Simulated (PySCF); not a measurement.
**Frequency calculation of CaO2**

The run: frequency calculation of CaO2, multiplicity 3. Method and program: UKS-based PBE0, Ca def2-TZVP, O def2-TZVP; non-relativistic Hamiltonian; density fitting (PySCF 2.14.0).

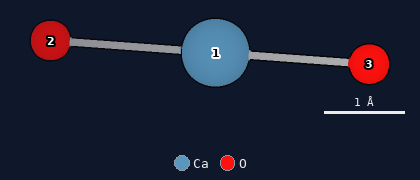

The structure (ball-and-stick view, seen at a tilt; atoms are numbered from 1 in the order of the input). Sticks mark near contacts. Bond lengths as drawn: Ca–O 1.97 to 2.12 Å.

Input file:
```python
from pyscf import gto, scf, dft
mol = gto.M(atom='''
Ca    -0.000000     0.000000    -0.031823
O      0.000006    -0.000001     2.085111
O     -0.000005     0.000001    -2.005643''',
    basis={'Ca': 'def2-TZVP', 'O': 'def2-TZVP'},
    charge=0, spin=2)
mf = dft.UKS(mol, xc='PBE0')
mf.grids.atom_grid = (75, 302)
aux = {'Ca': 'def2-universal-JKFIT', 'O': 'def2-universal-JKFIT'}
mf = mf.density_fit(auxbasis=aux)
mf.conv_tol = 1e-09
mf.diis_space = 10
mf.max_cycle = 60
mf.verbose = 4
mf.kernel()
```

The script is an equivalent of the set-up of the self-consistent field. The run itself was carried out by a driver, which started from the orbitals of the step before it where there was one and computed the further properties.

Machine: 4 threads of Arm Neoverse V2, 24 GiB of memory available, shared host.

Run as:
```bash
OMP_NUM_THREADS=4 python axn.py task.json out
```

Log:
```
init E= -827.668379393465
  alpha nocc = 19  HOMO = -0.291540411275953  LUMO = -0.0611602762612833
  beta  nocc = 17  HOMO = -0.26349620250954  LUMO = -0.110583551687271
  HOMO = -0.26349620251  LUMO = -0.110583551687  gap/eV = 4.16097
cycle= 1 E= -827.668379393434  delta_E= 3.05e-11  |g|= 1.24e-05  |ddm|= 1.16e-05
  alpha nocc = 19  HOMO = -0.291534087840095  LUMO = -0.061160620115956
  beta  nocc = 17  HOMO = -0.263490124323938  LUMO = -0.110585534625793
  HOMO = -0.263490124324  LUMO = -0.110585534626  gap/eV = 4.16075
cycle= 2 E= -827.668379393279  delta_E= 1.56e-10  |g|= 2.32e-05  |ddm|= 2.03e-05
  alpha nocc = 19  HOMO = -0.291538052024503  LUMO = -0.0611604709203419
  beta  nocc = 17  HOMO = -0.263493949506217  LUMO = -0.110583824847486
  HOMO = -0.263493949506  LUMO = -0.110583824847  gap/eV = 4.16090
cycle= 3 E= -827.668379393502  delta_E= -2.23e-10  |g|= 1.95e-06  |ddm|= 1.34e-05
  alpha nocc = 19  HOMO = -0.291538146042279  LUMO = -0.0611604451319749
  beta  nocc = 17  HOMO = -0.263494039819439  LUMO = -0.110584101247616
  HOMO = -0.263494039819  LUMO = -0.110584101248  gap/eV = 4.16089
cycle= 4 E= -827.668379393511  delta_E= -9.09e-12  |g|= 1.21e-06  |ddm|= 1.43e-06
  alpha nocc = 19  HOMO = -0.291538087145106  LUMO = -0.0611604365768841
  beta  nocc = 17  HOMO = -0.263493989587158  LUMO = -0.110584058865736
  HOMO = -0.263493989587  LUMO = -0.110584058866  gap/eV = 4.16089
Extra cycle  E= -827.668379393514  delta_E= -3.18e-12  |g|= 1.21e-06  |ddm|= 3.21e-06
converged SCF energy = -827.668379393514  <S^2> = 2.0098868  2S+1 = 3.0065839
```

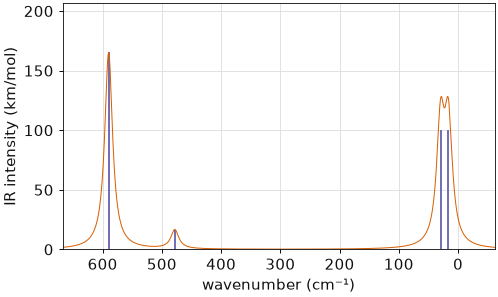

Harmonic infrared spectrum, unscaled: sticks (degenerate modes added up, dark ones marked on the axis) with a Lorentzian envelope of 16 cm⁻¹ full width, scaled to the tallest stick. 4 modes from 16 to 590 cm⁻¹, none imaginary. The strongest line is at 590 cm⁻¹ (165 km/mol). All modes, in cm⁻¹ (km/mol): 16 (100), 29 (100), 478 (15.9), 590 (165). The two bends of a linear molecule should be equal; they aren't, because the electronic state found breaks the axial symmetry.

Results in brief:

- outcome: converged
- total energy: −827.668379 hartree
- ⟨S²⟩: 2.010
- zero-point energy: 0.002537 hartree
- dipole moment: 0.31 D
- wavenumbers, lowest and highest: 16 and 590 cm⁻¹
- wall time: 24 s (CPU time 74 s)
- peak memory: 0.89 GiB

Notes:

Checks after the run noted: the SCF density has lower symmetry than the nuclear frame; a mode under 25 cm-1 is near the numerical noise.
